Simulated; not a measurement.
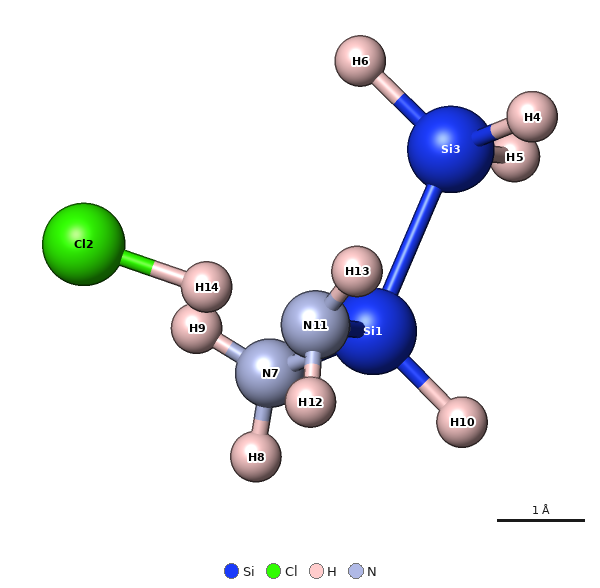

Fig. 1: The structure as given in the input (ball-and-stick view, seen at a tilt; atoms are numbered from 1 in the order of the input). Bond lengths as drawn: Cl–H 1.51 Å, H–N 1.00 to 1.01 Å, H–Si 1.47 to 1.48 Å, N–Si 1.71 to 1.82 Å and Si–Si 2.35 Å.

**Run report: Si2N2H9Cl, molecular dynamics (part 1 of 3)**

System: Si2N2H9Cl.
Method: RHF/6-31G*.

It belongs to a series of runs on one base structure; here: dynamics from the highest image of the converged band. Figures and captions count atoms from 1; the log counts them from 0 in places.

**Output**
```
Engine: dft, x86_64-unknown-linux-gnu
Functional definition: HF
  exchange = exact_x
  correlation = 0
1160 factors; integrals over basis functions are off by at most 6.6e-4 eV
mean field evaluation 1: about -31329.9840 eV, gradient 3.7e1 eV
mean field evaluation 2: about -31330.0586 eV, gradient 3.7e1 eV
mean field evaluation 4: about -31333.5013 eV, gradient 3.6e0 eV
mean field evaluation 8: about -31333.5505 eV, gradient 1.6e-1 eV
mean field -31333.55065446 eV, -1151.4867479079 hartree, gradient 7.3e-5 eV, S^2 0.000000; 0 other end points of the search recorded, 0 dependent functions left out
the calculation of the forces begins
reference -31333.55065446 eV, -1151.4867479079 hartree; 34, 34 occupied and 71, 71 virtual orbitals, 1160 factors
md step     0: t =     0.00 fs  T =   100.0 K  F+E_penalty+E_count = -31333.55065446 eV  E_kin = 0.155112 eV  conserved = -31333.39554246 eV  (34 SCF iters)
these checks for a lower state are left out or cut short: starts, cluster_reference, orbital_swaps, neighbouring_geometries, increment
1160 factors; integrals over basis functions are off by at most 6.5e-4 eV
mean field evaluation 16: about -31333.5491 eV, gradient 2.6e-3 eV
mean field -31333.54909018 eV, -1151.4866904216 hartree, gradient 4.5e-5 eV, S^2 0.000000; 0 other end points of the search recorded, 0 dependent functions left out
the calculation of the forces begins
reference -31333.54909018 eV, -1151.4866904216 hartree; 34, 34 occupied and 71, 71 virtual orbitals, 1160 factors
md step     1: t =     0.50 fs  T =    99.0 K  F+E_penalty+E_count = -31333.54909018 eV  E_kin = 0.153579 eV  conserved = -31333.39551128 eV  (26 SCF iters)
[... from here on the SCF iterations and repeated set-up lines of each step are left out, up to the last step ...]
md step     2: t =     1.00 fs  T =    96.0 K  F+E_penalty+E_count = -31333.54433181 eV  E_kin = 0.148903 eV  conserved = -31333.39542853 eV  (26 SCF iters)
md step     3: t =     1.50 fs  T =    91.8 K  F+E_penalty+E_count = -31333.53767723 eV  E_kin = 0.142349 eV  conserved = -31333.39532780 eV  (26 SCF iters)
md step     4: t =     2.00 fs  T =    87.3 K  F+E_penalty+E_count = -31333.53070921 eV  E_kin = 0.135464 eV  conserved = -31333.39524548 eV  (25 SCF iters)
md step     5: t =     2.50 fs  T =    83.5 K  F+E_penalty+E_count = -31333.52472459 eV  E_kin = 0.129519 eV  conserved = -31333.39520608 eV  (27 SCF iters)
md step     6: t =     3.00 fs  T =    80.7 K  F+E_penalty+E_count = -31333.52035974 eV  E_kin = 0.125149 eV  conserved = -31333.39521112 eV  (28 SCF iters)
md step     7: t =     3.50 fs  T =    78.9 K  F+E_penalty+E_count = -31333.51756200 eV  E_kin = 0.122321 eV  conserved = -31333.39524138 eV  (34 SCF iters)
md step     8: t =     4.00 fs  T =    77.8 K  F+E_penalty+E_count = -31333.51589088 eV  E_kin = 0.120625 eV  conserved = -31333.39526567 eV  (34 SCF iters)
md step     9: t =     4.50 fs  T =    77.2 K  F+E_penalty+E_count = -31333.51499926 eV  E_kin = 0.119742 eV  conserved = -31333.39525697 eV  (34 SCF iters)
md step    10: t =     5.00 fs  T =    77.3 K  F+E_penalty+E_count = -31333.51505435 eV  E_kin = 0.119848 eV  conserved = -31333.39520633 eV  (35 SCF iters)
md step    11: t =     5.50 fs  T =    78.5 K  F+E_penalty+E_count = -31333.51687635 eV  E_kin = 0.121746 eV  conserved = -31333.39513014 eV  (35 SCF iters)
md step    12: t =     6.00 fs  T =    81.6 K  F+E_penalty+E_count = -31333.52168585 eV  E_kin = 0.126620 eV  conserved = -31333.39506544 eV  (35 SCF iters)
md step    13: t =     6.50 fs  T =    87.3 K  F+E_penalty+E_count = -31333.53053940 eV  E_kin = 0.135485 eV  conserved = -31333.39505433 eV  (35 SCF iters)
md step    14: t =     7.00 fs  T =    95.8 K  F+E_penalty+E_count = -31333.54370002 eV  E_kin = 0.148575 eV  conserved = -31333.39512473 eV  (35 SCF iters)
md step    15: t =     7.50 fs  T =   106.3 K  F+E_penalty+E_count = -31333.56023073 eV  E_kin = 0.164950 eV  conserved = -31333.39528099 eV  (34 SCF iters)
md step    16: t =     8.00 fs  T =   117.6 K  F+E_penalty+E_count = -31333.57796100 eV  E_kin = 0.182454 eV  conserved = -31333.39550740 eV  (34 SCF iters)
md step    17: t =     8.50 fs  T =   127.6 K  F+E_penalty+E_count = -31333.59377337 eV  E_kin = 0.197996 eV  conserved = -31333.39577785 eV  (33 SCF iters)
md step    18: t =     9.00 fs  T =   134.1 K  F+E_penalty+E_count = -31333.60406810 eV  E_kin = 0.208012 eV  conserved = -31333.39605659 eV  (33 SCF iters)
md step    19: t =     9.50 fs  T =   134.8 K  F+E_penalty+E_count = -31333.60538659 eV  E_kin = 0.209106 eV  conserved = -31333.39628043 eV  (33 SCF iters)
md step    20: t =    10.00 fs  T =   128.3 K  F+E_penalty+E_count = -31333.59540023 eV  E_kin = 0.199056 eV  conserved = -31333.39634460 eV  (33 SCF iters)
md step    21: t =    10.50 fs  T =   114.9 K  F+E_penalty+E_count = -31333.57442939 eV  E_kin = 0.178301 eV  conserved = -31333.39612872 eV  (35 SCF iters)
md step    22: t =    11.00 fs  T =    97.6 K  F+E_penalty+E_count = -31333.54703929 eV  E_kin = 0.151441 eV  conserved = -31333.39559850 eV  (34 SCF iters)
md step    23: t =    11.50 fs  T =    82.1 K  F+E_penalty+E_count = -31333.52222280 eV  E_kin = 0.127290 eV  conserved = -31333.39493287 eV  (34 SCF iters)
md step    24: t =    12.00 fs  T =    74.8 K  F+E_penalty+E_count = -31333.51049532 eV  E_kin = 0.115990 eV  conserved = -31333.39450522 eV  (36 SCF iters)
md step    25: t =    12.50 fs  T =    79.8 K  F+E_penalty+E_count = -31333.51838885 eV  E_kin = 0.123771 eV  conserved = -31333.39461818 eV  (26 SCF iters)
md step    26: t =    13.00 fs  T =    96.0 K  F+E_penalty+E_count = -31333.54415225 eV  E_kin = 0.148937 eV  conserved = -31333.39521566 eV  (37 SCF iters)
md step    27: t =    13.50 fs  T =   117.8 K  F+E_penalty+E_count = -31333.57860180 eV  E_kin = 0.182680 eV  conserved = -31333.39592173 eV  (36 SCF iters)
md step    28: t =    14.00 fs  T =   138.1 K  F+E_penalty+E_count = -31333.61056214 eV  E_kin = 0.214194 eV  conserved = -31333.39636838 eV  (34 SCF iters)
md step    29: t =    14.50 fs  T =   152.1 K  F+E_penalty+E_count = -31333.63234514 eV  E_kin = 0.235905 eV  conserved = -31333.39644024 eV  (33 SCF iters)
md step    30: t =    15.00 fs  T =   158.3 K  F+E_penalty+E_count = -31333.64171616 eV  E_kin = 0.245466 eV  conserved = -31333.39624996 eV  (33 SCF iters)
md step    31: t =    15.50 fs  T =   157.6 K  F+E_penalty+E_count = -31333.64049017 eV  E_kin = 0.244513 eV  conserved = -31333.39597760 eV  (33 SCF iters)
md step    32: t =    16.00 fs  T =   152.3 K  F+E_penalty+E_count = -31333.63197670 eV  E_kin = 0.236229 eV  conserved = -31333.39574756 eV  (33 SCF iters)
md step    33: t =    16.50 fs  T =   144.1 K  F+E_penalty+E_count = -31333.61911818 eV  E_kin = 0.223522 eV  conserved = -31333.39559577 eV  (33 SCF iters)
md step    34: t =    17.00 fs  T =   134.3 K  F+E_penalty+E_count = -31333.60388823 eV  E_kin = 0.208390 eV  conserved = -31333.39549853 eV  (34 SCF iters)
md step    35: t =    17.50 fs  T =   123.9 K  F+E_penalty+E_count = -31333.58758202 eV  E_kin = 0.192164 eV  conserved = -31333.39541778 eV  (34 SCF iters)
md step    36: t =    18.00 fs  T =   113.5 K  F+E_penalty+E_count = -31333.57134593 eV  E_kin = 0.176015 eV  conserved = -31333.39533115 eV  (34 SCF iters)
md step    37: t =    18.50 fs  T =   103.9 K  F+E_penalty+E_count = -31333.55647438 eV  E_kin = 0.161232 eV  conserved = -31333.39524241 eV  (34 SCF iters)
md step    38: t =    19.00 fs  T =    96.2 K  F+E_penalty+E_count = -31333.54432800 eV  E_kin = 0.149157 eV  conserved = -31333.39517109 eV  (26 SCF iters)
md step    39: t =    19.50 fs  T =    90.8 K  F+E_penalty+E_count = -31333.53601699 eV  E_kin = 0.140881 eV  conserved = -31333.39513556 eV  (26 SCF iters)
md step    40: t =    20.00 fs  T =    88.3 K  F+E_penalty+E_count = -31333.53210466 eV  E_kin = 0.136965 eV  conserved = -31333.39513998 eV  (26 SCF iters)
md step    41: t =    20.50 fs  T =    88.6 K  F+E_penalty+E_count = -31333.53253529 eV  E_kin = 0.137365 eV  conserved = -31333.39517069 eV  (26 SCF iters)
md step    42: t =    21.00 fs  T =    91.3 K  F+E_penalty+E_count = -31333.53684257 eV  E_kin = 0.141640 eV  conserved = -31333.39520282 eV  (26 SCF iters)
md step    43: t =    21.50 fs  T =    96.3 K  F+E_penalty+E_count = -31333.54453813 eV  E_kin = 0.149324 eV  conserved = -31333.39521399 eV  (36 SCF iters)
md step    44: t =    22.00 fs  T =   103.3 K  F+E_penalty+E_count = -31333.55547122 eV  E_kin = 0.160273 eV  conserved = -31333.39519855 eV  (34 SCF iters)
md step    45: t =    22.50 fs  T =   112.7 K  F+E_penalty+E_count = -31333.56992430 eV  E_kin = 0.174743 eV  conserved = -31333.39518166 eV  (33 SCF iters)
md step    46: t =    23.00 fs  T =   124.4 K  F+E_penalty+E_count = -31333.58825114 eV  E_kin = 0.193030 eV  conserved = -31333.39522066 eV  (33 SCF iters)
md step    47: t =    23.50 fs  T =   138.4 K  F+E_penalty+E_count = -31333.61003242 eV  E_kin = 0.214641 eV  conserved = -31333.39539181 eV  (33 SCF iters)
md step    48: t =    24.00 fs  T =   152.9 K  F+E_penalty+E_count = -31333.63298202 eV  E_kin = 0.237228 eV  conserved = -31333.39575385 eV  (33 SCF iters)
md step    49: t =    24.50 fs  T =   165.0 K  F+E_penalty+E_count = -31333.65217810 eV  E_kin = 0.255888 eV  conserved = -31333.39629007 eV  (33 SCF iters)
md step    50: t =    25.00 fs  T =   170.0 K  F+E_penalty+E_count = -31333.66048126 eV  E_kin = 0.263635 eV  conserved = -31333.39684577 eV  (35 SCF iters)
md step    51: t =    25.50 fs  T =   163.7 K  F+E_penalty+E_count = -31333.65100082 eV  E_kin = 0.253888 eV  conserved = -31333.39711277 eV  (36 SCF iters)
md step    52: t =    26.00 fs  T =   145.0 K  F+E_penalty+E_count = -31333.62168323 eV  E_kin = 0.224934 eV  conserved = -31333.39674874 eV  (36 SCF iters)
md step    53: t =    26.50 fs  T =   118.8 K  F+E_penalty+E_count = -31333.58002414 eV  E_kin = 0.184334 eV  conserved = -31333.39569019 eV  (35 SCF iters)
md step    54: t =    27.00 fs  T =    96.0 K  F+E_penalty+E_count = -31333.54333038 eV  E_kin = 0.148880 eV  conserved = -31333.39445041 eV  (35 SCF iters)
md step    55: t =    27.50 fs  T =    88.2 K  F+E_penalty+E_count = -31333.53071758 eV  E_kin = 0.136815 eV  conserved = -31333.39390298 eV  (26 SCF iters)
md step    56: t =    28.00 fs  T =   100.5 K  F+E_penalty+E_count = -31333.55044726 eV  E_kin = 0.155961 eV  conserved = -31333.39448610 eV  (25 SCF iters)
md step    57: t =    28.50 fs  T =   127.6 K  F+E_penalty+E_count = -31333.59371044 eV  E_kin = 0.197973 eV  conserved = -31333.39573705 eV  (35 SCF iters)
md step    58: t =    29.00 fs  T =   157.5 K  F+E_penalty+E_count = -31333.64114529 eV  E_kin = 0.244341 eV  conserved = -31333.39680446 eV  (36 SCF iters)
md step    59: t =    29.50 fs  T =   179.2 K  F+E_penalty+E_count = -31333.67521106 eV  E_kin = 0.278001 eV  conserved = -31333.39721038 eV  (36 SCF iters)
md step    60: t =    30.00 fs  T =   187.4 K  F+E_penalty+E_count = -31333.68774348 eV  E_kin = 0.290731 eV  conserved = -31333.39701258 eV  (34 SCF iters)
md step    61: t =    30.50 fs  T =   182.6 K  F+E_penalty+E_count = -31333.67979800 eV  E_kin = 0.283290 eV  conserved = -31333.39650848 eV  (33 SCF iters)
md step    62: t =    31.00 fs  T =   168.7 K  F+E_penalty+E_count = -31333.65759555 eV  E_kin = 0.261634 eV  conserved = -31333.39596155 eV  (33 SCF iters)
md step    63: t =    31.50 fs  T =   150.3 K  F+E_penalty+E_count = -31333.62858346 eV  E_kin = 0.233067 eV  conserved = -31333.39551670 eV  (34 SCF iters)
md step    64: t =    32.00 fs  T =   131.4 K  F+E_penalty+E_count = -31333.59908806 eV  E_kin = 0.203864 eV  conserved = -31333.39522455 eV  (34 SCF iters)
md step    65: t =    32.50 fs  T =   114.9 K  F+E_penalty+E_count = -31333.57336672 eV  E_kin = 0.178284 eV  conserved = -31333.39508256 eV  (36 SCF iters)
md step    66: t =    33.00 fs  T =   102.2 K  F+E_penalty+E_count = -31333.55351851 eV  E_kin = 0.158461 eV  conserved = -31333.39505779 eV  (33 SCF iters)
md step    67: t =    33.50 fs  T =    93.4 K  F+E_penalty+E_count = -31333.53990870 eV  E_kin = 0.144809 eV  conserved = -31333.39509964 eV  (26 SCF iters)
md step    68: t =    34.00 fs  T =    88.2 K  F+E_penalty+E_count = -31333.53190198 eV  E_kin = 0.136749 eV  conserved = -31333.39515309 eV  (26 SCF iters)
md step    69: t =    34.50 fs  T =    86.1 K  F+E_penalty+E_count = -31333.52868055 eV  E_kin = 0.133503 eV  conserved = -31333.39517744 eV  (26 SCF iters)
md step    70: t =    35.00 fs  T =    86.8 K  F+E_penalty+E_count = -31333.52986421 eV  E_kin = 0.134704 eV  conserved = -31333.39515974 eV  (26 SCF iters)
md step    71: t =    35.50 fs  T =    90.6 K  F+E_penalty+E_count = -31333.53571147 eV  E_kin = 0.140593 eV  conserved = -31333.39511895 eV  (26 SCF iters)
md step    72: t =    36.00 fs  T =    97.8 K  F+E_penalty+E_count = -31333.54684094 eV  E_kin = 0.151744 eV  conserved = -31333.39509702 eV  (34 SCF iters)
md step    73: t =    36.50 fs  T =   108.6 K  F+E_penalty+E_count = -31333.56360240 eV  E_kin = 0.168458 eV  conserved = -31333.39514480 eV  (34 SCF iters)
md step    74: t =    37.00 fs  T =   122.5 K  F+E_penalty+E_count = -31333.58532190 eV  E_kin = 0.190014 eV  conserved = -31333.39530832 eV  (35 SCF iters)
md step    75: t =    37.50 fs  T =   138.0 K  F+E_penalty+E_count = -31333.60964678 eV  E_kin = 0.214031 eV  conserved = -31333.39561589 eV  (34 SCF iters)
md step    76: t =    38.00 fs  T =   152.2 K  F+E_penalty+E_count = -31333.63220301 eV  E_kin = 0.236144 eV  conserved = -31333.39605891 eV  (33 SCF iters)
md step    77: t =    38.50 fs  T =   161.4 K  F+E_penalty+E_count = -31333.64686042 eV  E_kin = 0.250301 eV  conserved = -31333.39655980 eV  (35 SCF iters)
md step    78: t =    39.00 fs  T =   161.3 K  F+E_penalty+E_count = -31333.64707006 eV  E_kin = 0.250135 eV  conserved = -31333.39693478 eV  (35 SCF iters)
md step    79: t =    39.50 fs  T =   149.4 K  F+E_penalty+E_count = -31333.62871547 eV  E_kin = 0.231806 eV  conserved = -31333.39690990 eV  (35 SCF iters)
md step    80: t =    40.00 fs  T =   127.5 K  F+E_penalty+E_count = -31333.59406730 eV  E_kin = 0.197794 eV  conserved = -31333.39627303 eV  (35 SCF iters)
md step    81: t =    40.50 fs  T =   102.7 K  F+E_penalty+E_count = -31333.55444798 eV  E_kin = 0.159287 eV  conserved = -31333.39516066 eV  (35 SCF iters)
md step    82: t =    41.00 fs  T =    86.0 K  F+E_penalty+E_count = -31333.52759737 eV  E_kin = 0.133403 eV  conserved = -31333.39419484 eV  (37 SCF iters)
md step    83: t =    41.50 fs  T =    86.5 K  F+E_penalty+E_count = -31333.52828631 eV  E_kin = 0.134199 eV  conserved = -31333.39408727 eV  (26 SCF iters)
md step    84: t =    42.00 fs  T =   105.2 K  F+E_penalty+E_count = -31333.55811146 eV  E_kin = 0.163166 eV  conserved = -31333.39494563 eV  (27 SCF iters)
md step    85: t =    42.50 fs  T =   134.0 K  F+E_penalty+E_count = -31333.60400597 eV  E_kin = 0.207857 eV  conserved = -31333.39614872 eV  (35 SCF iters)
md step    86: t =    43.00 fs  T =   161.3 K  F+E_penalty+E_count = -31333.64712958 eV  E_kin = 0.250158 eV  conserved = -31333.39697158 eV  (36 SCF iters)
md step    87: t =    43.50 fs  T =   178.2 K  F+E_penalty+E_count = -31333.67360939 eV  E_kin = 0.276470 eV  conserved = -31333.39713934 eV  (35 SCF iters)
md step    88: t =    44.00 fs  T =   182.0 K  F+E_penalty+E_count = -31333.67914006 eV  E_kin = 0.282326 eV  conserved = -31333.39681401 eV  (36 SCF iters)
md step    89: t =    44.50 fs  T =   174.6 K  F+E_penalty+E_count = -31333.66712267 eV  E_kin = 0.270827 eV  conserved = -31333.39629588 eV  (36 SCF iters)
md step    90: t =    45.00 fs  T =   160.3 K  F+E_penalty+E_count = -31333.64440024 eV  E_kin = 0.248590 eV  conserved = -31333.39580986 eV  (33 SCF iters)
md step    91: t =    45.50 fs  T =   143.4 K  F+E_penalty+E_count = -31333.61781827 eV  E_kin = 0.222363 eV  conserved = -31333.39545565 eV  (34 SCF iters)
md step    92: t =    46.00 fs  T =   127.2 K  F+E_penalty+E_count = -31333.59255753 eV  E_kin = 0.197317 eV  conserved = -31333.39524074 eV  (35 SCF iters)
md step    93: t =    46.50 fs  T =   113.9 K  F+E_penalty+E_count = -31333.57185710 eV  E_kin = 0.176727 eV  conserved = -31333.39513038 eV  (34 SCF iters)
md step    94: t =    47.00 fs  T =   104.7 K  F+E_penalty+E_count = -31333.55743448 eV  E_kin = 0.162353 eV  conserved = -31333.39508173 eV  (35 SCF iters)
md step    95: t =    47.50 fs  T =    99.9 K  F+E_penalty+E_count = -31333.55007917 eV  E_kin = 0.155017 eV  conserved = -31333.39506174 eV  (27 SCF iters)
md step    96: t =    48.00 fs  T =   100.0 K  F+E_penalty+E_count = -31333.55012749 eV  E_kin = 0.155073 eV  conserved = -31333.39505459 eV  (25 SCF iters)
md step    97: t =    48.50 fs  T =   104.8 K  F+E_penalty+E_count = -31333.55768933 eV  E_kin = 0.162625 eV  conserved = -31333.39506474 eV  (26 SCF iters)
md step    98: t =    49.00 fs  T =   114.4 K  F+E_penalty+E_count = -31333.57258126 eV  E_kin = 0.177465 eV  conserved = -31333.39511590 eV  (34 SCF iters)
md step    99: t =    49.50 fs  T =   128.1 K  F+E_penalty+E_count = -31333.59397965 eV  E_kin = 0.198733 eV  conserved = -31333.39524683 eV  (34 SCF iters)
md step   100: t =    50.00 fs  T =   144.7 K  F+E_penalty+E_count = -31333.61987090 eV  E_kin = 0.224371 eV  conserved = -31333.39550030 eV  (34 SCF iters)
md step   101: t =    50.50 fs  T =   161.5 K  F+E_penalty+E_count = -31333.64647811 eV  E_kin = 0.250576 eV  conserved = -31333.39590240 eV  (35 SCF iters)
md step   102: t =    51.00 fs  T =   175.1 K  F+E_penalty+E_count = -31333.66799051 eV  E_kin = 0.271563 eV  conserved = -31333.39642708 eV  (35 SCF iters)
md step   103: t =    51.50 fs  T =   180.6 K  F+E_penalty+E_count = -31333.67713101 eV  E_kin = 0.280184 eV  conserved = -31333.39694675 eV  (35 SCF iters)
md step   104: t =    52.00 fs  T =   174.1 K  F+E_penalty+E_count = -31333.66724751 eV  E_kin = 0.270045 eV  conserved = -31333.39720204 eV  (35 SCF iters)
md step   105: t =    52.50 fs  T =   154.3 K  F+E_penalty+E_count = -31333.63622293 eV  E_kin = 0.239345 eV  conserved = -31333.39687819 eV  (35 SCF iters)
md step   106: t =    53.00 fs  T =   125.7 K  F+E_penalty+E_count = -31333.59084457 eV  E_kin = 0.194972 eV  conserved = -31333.39587249 eV  (35 SCF iters)
md step   107: t =    53.50 fs  T =    98.7 K  F+E_penalty+E_count = -31333.54766788 eV  E_kin = 0.153057 eV  conserved = -31333.39461053 eV  (36 SCF iters)
md step   108: t =    54.00 fs  T =    85.3 K  F+E_penalty+E_count = -31333.52621671 eV  E_kin = 0.132280 eV  conserved = -31333.39393712 eV  (27 SCF iters)
md step   109: t =    54.50 fs  T =    91.7 K  F+E_penalty+E_count = -31333.53665384 eV  E_kin = 0.142271 eV  conserved = -31333.39438274 eV  (26 SCF iters)
md step   110: t =    55.00 fs  T =   113.9 K  F+E_penalty+E_count = -31333.57227155 eV  E_kin = 0.176682 eV  conserved = -31333.39558951 eV  (35 SCF iters)
md step   111: t =    55.50 fs  T =   140.4 K  F+E_penalty+E_count = -31333.61453839 eV  E_kin = 0.217837 eV  conserved = -31333.39670158 eV  (36 SCF iters)
md step   112: t =    56.00 fs  T =   160.1 K  F+E_penalty+E_count = -31333.64547531 eV  E_kin = 0.248312 eV  conserved = -31333.39716288 eV  (35 SCF iters)
md step   113: t =    56.50 fs  T =   167.2 K  F+E_penalty+E_count = -31333.65627300 eV  E_kin = 0.259292 eV  conserved = -31333.39698119 eV  (35 SCF iters)
```

Cost: the run behind this (14 atoms in its input) took 4.7 min of wall time on 2 threads of Intel Xeon 6975P-C (Granite Rapids), with a peak memory of 0.25 GiB. Command: `dft run input.yaml --threads 2 --pin off --max-ram 3072MiB --backend cpu --events-out ev --progress --plain --runs-dir out`. The host was shared, so the time is rough. The program was a development build.
